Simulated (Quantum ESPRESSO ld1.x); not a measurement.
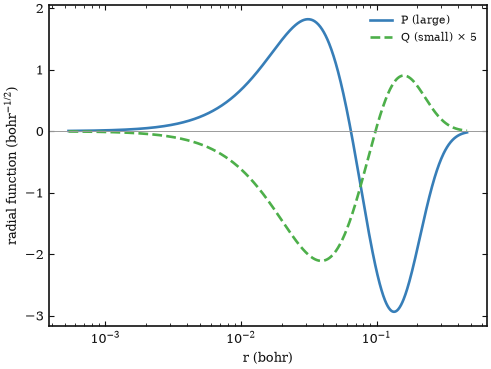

System: the plutonium ion Pu⁷⁵⁺, configuration [Ar] 3d1 (3d3/2: 1). Computed with Quantum ESPRESSO ld1.x 7.5: Dirac Kohn-Sham, revPBE, spin-unpolarised, spherical densities, point nucleus.

The plot shows the large and small radial components of one occupied spinor.

Question: Which spinor (n, l, j) is it?

Answer: It is 3p3/2. The spinor has κ = −2: the large component has l = 1 and 1 radial node (r = 0.0647 bohr), the small one has l = 2. The small component carries 1.1 % of the norm; ⟨r⟩ = 0.142 bohr and the eigenvalue is −9989 eV. The nodes of P give n − l − 1 and its extent picks the shell; Q has as many nodes as P for κ < 0 and one more for κ > 0.

Cost: the calculation behind this took 0.76 s of wall time on one thread (processor not recorded).
